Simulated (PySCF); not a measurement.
# AcH2O (Ac(H2O)3+): the cost of one run

Method: TPSS, Ac Stuttgart RSC 1997 with ECP60, O def2-SVP, H def2-SVP; scalar-relativistic core potentials, no spin–orbit coupling; program: PySCF 2.14.0.

4 further runs of the same task are left out: 2 for a known fault of the program, 1 that didn't finish, 1 set aside as unsound or not needed.

## 1. Starting geometry

4 atoms, charge 3, spin multiplicity 1.

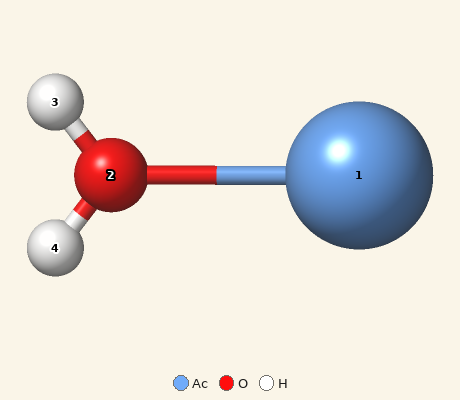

Start geometry, drawn with actinium blue, oxygen red, hydrogen white; atoms are numbered from 1 in the order of the file.

Geometry (Å):

```xyz
4

Ac    0.0000    0.0000    0.0000
O     0.0000    0.0000    2.6100
H     0.7700    0.0000    3.2000
H    -0.7700    0.0000    3.2000
```

Formal oxidation states: Ac +3.

## 2. SCF at the start, singlet

File run.py (the lines that set the calculation):

```python
mol = gto.M(atom='''
Ac     0.00000     0.00000     0.00000
O      0.00000     0.00000     2.61000
H      0.77000     0.00000     3.20000
H     -0.77000     0.00000     3.20000''',
    basis={'Ac': 'Stuttgart RSC 1997', 'O': 'def2-SVP', 'H': 'def2-SVP'},
    ecp={'Ac': 'Stuttgart RSC 1997'},
    charge=3, spin=0)
mf = dft.RKS(mol, xc='TPSS')
mf.grids.atom_grid = (50, 194)  # f atoms: unpruned, at least (60, 302)
mf = mf.density_fit()  # fitting sets: Ac AutoAux, O def2-universal-JKFIT, H def2-universal-JKFIT
mf.conv_tol = 1e-08; mf.max_cycle = 55
mf.kernel(dm0)  # dm0: free metal ions and neutral atoms
```

Command:

```
OMP_NUM_THREADS=2 python run.py
```

Q: Estimate wall time and peak memory on 2 threads of Intel Xeon 6975P-C (Granite Rapids), shared host.

About 9.3 s, with a peak of 0.49 GiB.
